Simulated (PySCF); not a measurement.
# C8H7−: a tour of settings, part 2 of 2

PySCF 2.14.0. Atoms count from 0. Earlier steps stand in the parts before.

## Step 4: TDDFT and polarisability: KT2/pcseg-1 in dichloromethane

What the job is given:

```
{"job": {"kind": "uv", "xc": "KT2", "basis": "pcseg-1", "solvent": "dichloromethane", "nstates": 1, "ntriplets": 5, "tda": true}, "charge": -1, "multiplicity": 1}
C      3.488342    -0.279382    -0.310152
C      2.038165    -0.163286    -0.281182
C      0.833498    -0.062343    -0.250197
C     -0.558182     0.048285    -0.220643
C     -1.453519    -0.847296     0.398536
C     -2.739536    -0.376972     0.193372
C     -2.661565     0.808361    -0.550100
C     -1.327067     1.074394    -0.806303
H      3.951226     0.310788     0.489974
H      3.887606     0.075907    -1.266101
H      3.794758    -1.322653    -0.181644
H     -1.171345    -1.743897     0.937085
H     -3.652458    -0.844164     0.547408
H     -3.504385     1.411955    -0.870048
H     -0.929951     1.918292    -1.357571
```

Method: TDA KT2/pcseg-1, vertical, IEF-PCM dichloromethane (non-equilibrium linear response), core orbitals frozen in the response.

The program printed:

```text
coarse grid: 13032 points
cycle   1  E = -314.4724363436  dE =  1.113e+00  |g| = 6.786e-01  |ddm| = 4.676e+00
cycle   2  E = -314.3156212667  dE =  1.568e-01  |g| = 1.024e+00  |ddm| = 2.397e+00
cycle   3  E = -314.6038314185  dE = -2.882e-01  |g| = 2.246e-01  |ddm| = 1.561e+00
cycle   4  E = -314.6168955463  dE = -1.306e-02  |g| = 7.531e-02  |ddm| = 3.585e-01
cycle   5  E = -314.6180957600  dE = -1.200e-03  |g| = 3.126e-02  |ddm| = 1.063e-01
cycle   6  E = -314.6183565144  dE = -2.608e-04  |g| = 7.266e-03  |ddm| = 5.307e-02
cycle   7  E = -314.6183703280  dE = -1.381e-05  |g| = 3.149e-03  |ddm| = 1.453e-02
cycle   8  E = -314.6183728908  dE = -2.563e-06  |g| = 3.990e-04  |ddm| = 3.849e-03
final grid: 127272 points
cycle   9  E = -314.6195983410  dE = -1.043e-04  |g| = 1.429e-02  |ddm| = 1.782e-01
cycle  10  E = -314.6195492651  dE =  4.908e-05  |g| = 1.948e-02  |ddm| = 4.608e-02
cycle  11  E = -314.6196545238  dE = -1.053e-04  |g| = 4.724e-03  |ddm| = 2.837e-02
cycle  12  E = -314.6196604233  dE = -5.899e-06  |g| = 9.359e-04  |ddm| = 6.319e-03
cycle  13  E = -314.6196606272  dE = -2.039e-07  |g| = 2.541e-04  |ddm| = 1.212e-03
cycle  14  E = -314.6196606460  dE = -1.884e-08  |g| = 4.191e-05  |ddm| = 4.307e-04
cycle  15  E = -314.6196606463  dE = -3.250e-10  |g| = 2.643e-05  |ddm| = 8.595e-05
converged SCF energy = -314.6196606463

Static polarisability (au): isotropic 127.909, principal 52.771 109.318 221.637

Singlet excitations
state   eV       nm        f      main configurations
  1   4.6367    267.4   0.00044   H->L+1 1.00

Triplet excitations (Tamm-Dancoff, eV): 3.7861 4.0897 4.4715 4.6532 4.9025
```

Wall time 8.3 s (1 thread of AMD EPYC 9R14, shared host); peak memory 0.61 GiB.

This run: HOMO -3.24 eV, LUMO 0.93 eV; lowest singlet 4.64 eV.

## Step 5: TDDFT and polarisability: wB97X-D/6-31G

Same as in step 4 but for these lines:

```diff
@@ -1,2 +1,2 @@
-{"job": {"kind": "uv", "xc": "KT2", "basis": "pcseg-1", "solvent": "dichloromethane", "nstates": 1, "ntriplets": 5, "tda": true}, "charge": -1, "multiplicity": 1}
+{"job": {"kind": "uv", "xc": "wB97X-D", "basis": "6-31G", "nstates": 3, "ntriplets": 5, "tda": false, "scf": {"diis": false, "max_cycle": 90}}, "charge": -1, "multiplicity": 1}
 C      3.488342    -0.279382    -0.310152
```

Level: TDDFT wB97X-D/6-31G, vertical, gas phase, core orbitals frozen in the response.

The program printed:

```text
final grid: 127272 points
cycle   1  E = -308.7255551794  dE =  1.814e+00  |g| = 4.719e-01  |ddm| = 5.134e+00
cycle   2  E = -308.7684673402  dE = -4.291e-02  |g| = 3.576e-01  |ddm| = 2.273e+00
cycle   3  E = -308.7672277209  dE =  1.240e-03  |g| = 3.731e-01  |ddm| = 1.618e+00
cycle   4  E = -308.7432301391  dE =  2.400e-02  |g| = 4.896e-01  |ddm| = 1.401e+00
cycle   5  E = -308.6781022194  dE =  6.513e-02  |g| = 7.058e-01  |ddm| = 1.576e+00
cycle   6  E = -308.5500115813  dE =  1.281e-01  |g| = 1.002e+00  |ddm| = 2.211e+00
cycle   7  E = -308.2510541405  dE =  2.990e-01  |g| = 1.452e+00  |ddm| = 3.332e+00
cycle   8  E = -307.7972157922  dE =  4.538e-01  |g| = 1.923e+00  |ddm| = 5.404e+00
cycle   9  E = -306.8803266901  dE =  9.169e-01  |g| = 2.573e+00  |ddm| = 7.564e+00
cycle  10  E = -297.7197817719  dE =  9.161e+00  |g| = 4.727e+00  |ddm| = 2.517e+01
[... 70 cycles left out ...]
cycle  81  E = -111.0295104157  dE = -5.837e+01  |g| = 6.847e+00  |ddm| = 1.044e+03
cycle  82  E = -52.6637497083  dE =  5.837e+01  |g| = 6.840e+00  |ddm| = 1.044e+03
cycle  83  E = -111.0295104157  dE = -5.837e+01  |g| = 6.847e+00  |ddm| = 1.044e+03
cycle  84  E = -52.6637497083  dE =  5.837e+01  |g| = 6.840e+00  |ddm| = 1.044e+03
cycle  85  E = -111.0295104157  dE = -5.837e+01  |g| = 6.847e+00  |ddm| = 1.044e+03
cycle  86  E = -52.6637497083  dE =  5.837e+01  |g| = 6.840e+00  |ddm| = 1.044e+03
cycle  87  E = -111.0295104157  dE = -5.837e+01  |g| = 6.847e+00  |ddm| = 1.044e+03
cycle  88  E = -52.6637497083  dE =  5.837e+01  |g| = 6.840e+00  |ddm| = 1.044e+03
cycle  89  E = -111.0295104157  dE = -5.837e+01  |g| = 6.847e+00  |ddm| = 1.044e+03
cycle  90  E = -52.6637497083  dE =  5.837e+01  |g| = 6.840e+00  |ddm| = 1.044e+03
SCF not converged, last energy = -52.6637497083
```

Wall time 17 s (1 thread of AMD EPYC 9R14, shared host).

Diagnosis: The SCF swings between two densities 58.37 Eh apart: plain iteration without DIIS overshoots. Cure: turn DIIS on. Numbers printed on the way are no properties of the molecule.

## Step 6: NMR shieldings: wB97X/pcSseg-1

Same as in step 5 but for these lines:

```diff
@@ -1,2 +1,2 @@
-{"job": {"kind": "uv", "xc": "wB97X-D", "basis": "6-31G", "nstates": 3, "ntriplets": 5, "tda": false, "scf": {"diis": false, "max_cycle": 90}}, "charge": -1, "multiplicity": 1}
+{"job": {"kind": "nmr", "xc": "wB97X", "basis": "pcSseg-1", "pop": true}, "charge": -1, "multiplicity": 1}
 C      3.488342    -0.279382    -0.310152
```

With the program's defaults for keys left out, this is: GIAO wB97X/pcSseg-1 NMR shielding, non-relativistic, gas phase.

The program printed:

```text
coarse grid: 13032 points
cycle   1  E = -308.7496931574  dE =  1.866e+00  |g| = 4.720e-01  |ddm| = 4.083e+00
cycle   2  E = -308.7937862960  dE = -4.409e-02  |g| = 3.625e-01  |ddm| = 1.186e+00
cycle   3  E = -308.8256901547  dE = -3.190e-02  |g| = 8.107e-02  |ddm| = 3.840e-01
cycle   4  E = -308.8269787560  dE = -1.289e-03  |g| = 4.713e-02  |ddm| = 1.083e-01
cycle   5  E = -308.8274981832  dE = -5.194e-04  |g| = 8.733e-03  |ddm| = 5.307e-02
cycle   6  E = -308.8275195719  dE = -2.139e-05  |g| = 2.175e-03  |ddm| = 1.171e-02
cycle   7  E = -308.8275222240  dE = -2.652e-06  |g| = 7.736e-04  |ddm| = 4.727e-03
final grid: 127272 points
cycle   8  E = -308.8826202653  dE = -1.230e-04  |g| = 3.208e-03  |ddm| = 1.098e-01
cycle   9  E = -308.8826225907  dE = -2.325e-06  |g| = 1.200e-03  |ddm| = 1.072e-02
cycle  10  E = -308.8826228524  dE = -2.617e-07  |g| = 7.203e-04  |ddm| = 1.783e-03
cycle  11  E = -308.8826229677  dE = -1.152e-07  |g| = 2.114e-04  |ddm| = 8.718e-04
cycle  12  E = -308.8826229782  dE = -1.058e-08  |g| = 6.031e-05  |ddm| = 2.510e-04
cycle  13  E = -308.8826229794  dE = -1.197e-09  |g| = 1.772e-05  |ddm| = 1.412e-04
cycle  14  E = -308.8826229796  dE = -1.673e-10  |g| = 6.306e-06  |ddm| = 4.913e-05
converged SCF energy = -308.8826229796

GIAO shielding tensors (ppm)
atom      isotropic    diamagn.    paramagn.     s11        s22        s33       span
  0 C      182.500     249.524     -67.023    176.268    177.450    193.782     17.514
  1 C      118.108     270.051    -151.943     39.877     89.568    224.879    185.003
  2 C       90.994     253.178    -162.184     -6.378      0.217    279.143    285.522
  3 C       93.769     257.863    -164.094     33.629     86.197    161.480    127.851
  4 C       75.132     249.217    -174.085     -8.658     79.815    154.240    162.898
  5 C       84.156     256.150    -171.995      6.414     85.119    160.935    154.521
  6 C       84.203     256.366    -172.163      6.539     85.118    160.952    154.413
  7 C       75.194     249.295    -174.101     -8.524     79.861    154.245    162.769
  8 H       29.665      29.141       0.524     24.297     28.174     36.525     12.228
  9 H       29.794      28.406       1.388     24.520     28.426     36.436     11.916
 10 H       29.823      28.932       0.891     24.573     28.490     36.405     11.832
 11 H       25.797      33.229      -7.431     23.569     26.223     27.601      4.032
 12 H       26.343      32.105      -5.761     23.943     26.079     29.008      5.065
 13 H       26.346      31.975      -5.630     23.944     26.079     29.014      5.070
 14 H       25.800      33.059      -7.259     23.578     26.221     27.601      4.023
```

It took 19 s on 1 thread of AMD EPYC 9R14, shared host; peak memory 0.83 GiB.

Key values: δ C4 114.5, C5 105.4, C2 98.6, C3 95.8, H11 6.01, H12 5.47 ppm (means over like atoms).

## Step 7: Run by run: NMR shifts

Shifts (ppm) of some atoms, chosen among heavy atoms and hydrogens apart, means over like atoms, with basis size and wall time:

| run | C4 | C5 | C2 | C3 | C0 | H11 | H8 | functions | time |
| --- | --- | --- | --- | --- | --- | --- | --- | --- | --- |
| PBE0/pcSseg-1 | 112.9 | 104.8 | 99.4 | 95.7 | 9.0 | 5.96 | 2.32 | 171 | 18 s |
| wB97X/pcSseg-1 | 114.5 | 105.4 | 98.6 | 95.8 | 7.1 | 6.01 | 2.05 | 171 | 19 s |

## Step 8: Run by run: electronic excitations

Excitations and ground-state properties, with basis size and wall time:

| run | lowest singlet (eV) | brightest (eV) | f | gap (eV) | α (Å³) | functions | time |
| --- | --- | --- | --- | --- | --- | --- | --- |
| PBE0/def2-SVPD | 3.26 | 4.24 | 0.008 | 4.03 | 16.94 | 216 | 22 s |
| KT2/pcseg-1 in dichloromethane | 4.64 | 4.64 | 0.000 | 4.17 | 18.95 | 147 | 8.3 s |

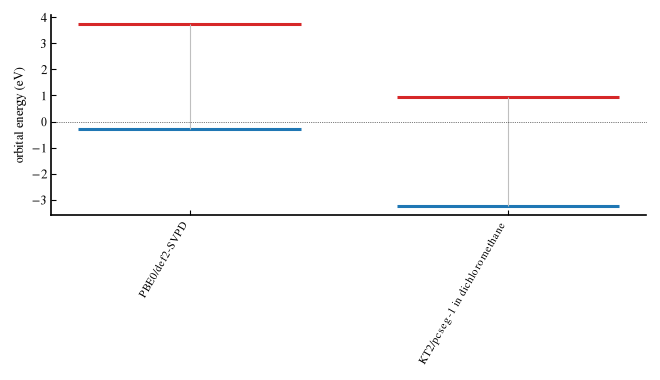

HOMO (blue) and LUMO (red) run by run.

## Step 9: What came out

This closing draws on all 2 parts.

```
                                                               quantity                                            value
13C shifts against TMS (PBE0/pcSseg-1, means over atoms taken as alike)          112.9, 104.8, 99.4, 95.7, 71.5, 9.0 ppm
 1H shifts against TMS (PBE0/pcSseg-1, means over atoms taken as alike)                             5.96, 5.46, 2.32 ppm
                                        lowest singlet (PBE0/def2-SVPD)                      3.26 eV (381 nm), f = 0.000
                               brightest single state of those computed                      state 3, 4.24 eV, f = 0.008
                                                         lowest triplet                                          3.23 eV
                                               range of the shift of C0                                   7.1 to 9.0 ppm
                                            range of the lowest singlet                                  3.26 to 4.64 eV
                                          property runs in this session  5, of which 1 failed and 0 gave unsound results
```

Single values in the summary come from the first sound run of each kind (PBE0/pcSseg-1; PBE0/def2-SVPD), which need not be the best level. At PBE0/pcSseg-1: Shielding is most anisotropic at C2 (span 278 ppm, paramagnetic term -158 ppm). NICS(1)zz of -30 ppm above the planar ring from C3 marks a diatropic (aromatic) ring current. The first singlet state (HOMO→LUMO 0.98) lies at 3.26 eV and is dark; of the 6 states computed, the strongest absorption comes from state 3 at 4.24 eV. The lowest triplet lies 0.03 eV below the lowest singlet (triplets in Tamm-Dancoff, singlets in full TDDFT). The lowest singlet lies above −ε(HOMO); no detachment energy was computed, so the anion's states may not be bound. Across the 2 runs the shift of C0 moves most, between 7.1 (wB97X/pcSseg-1) and 9.0 ppm (PBE0/pcSseg-1). The lowest singlet runs from 3.26 eV (PBE0/def2-SVPD) to 4.64 eV (KT2/pcseg-1 in dichloromethane), while the orbital gap spans 4.03 to 4.17 eV. Some runs use the Tamm-Dancoff approximation and others full TDDFT, which shifts states apart from functional and basis. The lowest state need not be the same one in every run. The runs solved for a few states only, so the brightest column depends on that window.
